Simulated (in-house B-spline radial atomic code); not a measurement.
Radial functions (large components) of Pu48+, [Kr] 4d10. Computed with a radial B-spline atomic code at the basis-set limit: Dirac-Hartree-Fock, average of configuration, Fermi nucleus of rms radius 5.8948 fm.

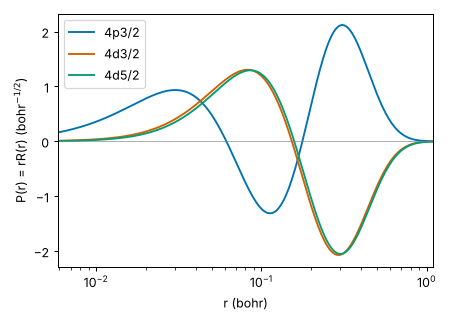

Q: What are the mean radii of the orbitals shown?

A: 4p3/2 0.3152, 4d3/2 0.3043, 4d5/2 0.3121 bohr.

A run of the calculation behind this took 0.94 s of wall time on one thread (processor not recorded).
